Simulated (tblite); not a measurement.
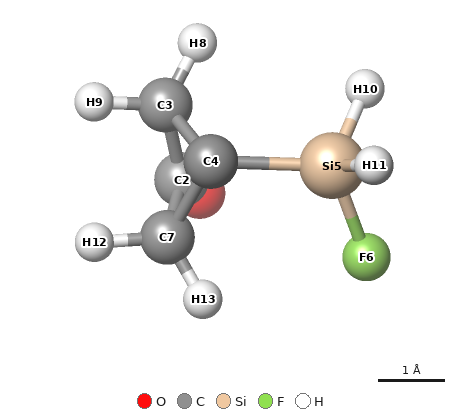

Starting structure of C4H6FOSi (multiplicity 2). The picture is a ball-and-stick view, seen at a tilt.

All numbers below come from tblite 0.8.0, GFN2-xTB geometry optimisation, gas phase.

```xyz
13

O    -1.1633   -0.2622   -1.9938
C    -1.0269   -0.0556   -0.8139
C    -0.8839    1.0803    0.1488
C     0.0652    0.1657    0.8970
Si    1.7420    0.0017    0.0941
F     1.8853   -1.4102   -0.8240
C    -0.8777   -0.9410    0.4097
H    -0.4417    2.0020   -0.2303
H    -1.8208    1.1857    0.7427
H     2.0363    1.1553   -0.7604
H     2.7760   -0.0499    1.1286
H    -1.8761   -0.9558    0.9324
H    -0.4189   -1.9156    0.2511
```

Predict the outcome.

Answer. O1 moves most after the best rigid fit: 2.35 Å. Largest moves by element: O 2.35 Å, H 1.44 Å, F 1.34 Å, C 0.95 Å, Si 0.39 Å. Some distances before and after: Si5–F6 1.690 → 1.612 Å, C7–H12 1.127 → 1.093 Å, C4–C7 1.533 → 1.502 Å, C4–Si5 1.866 → 1.841 Å. Bond angles that change, for instance: Si5–C4–C7 110.6° → 133.6°, C3–C4–Si5 113.8° → 133.6°, H8–C3–H9 116.5° → 107.1°. Over 105 geometry steps the energy falls by 108.5 kJ/mol. The run took 0.47 s on 1 thread of Arm Neoverse V2, on a shared host.

Final geometry:

```xyz
13

O    -3.0261    0.0348   -0.5996
C    -1.8561    0.0319   -0.3598
C    -0.8332    1.1169   -0.0641
C     0.1999    0.0353    0.0461
Si    2.0105    0.0377    0.3792
F     2.4472   -1.5137    0.3887
C    -0.7990   -1.0503   -0.2358
H    -0.6904    1.8394   -0.8713
H    -1.0278    1.6879    0.8471
H     2.8065    0.6425   -0.6842
H     2.3605    0.5380    1.7046
H    -0.9675   -1.7647    0.5738
H    -0.6292   -1.6353   -1.1428
```

The end point in the same view:

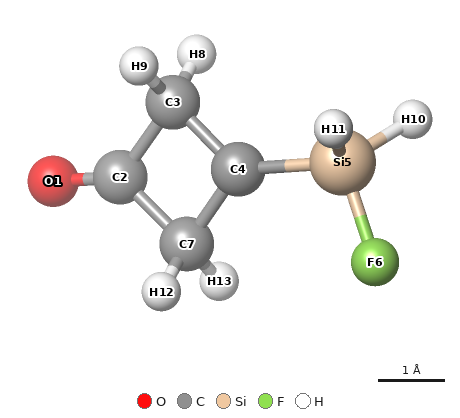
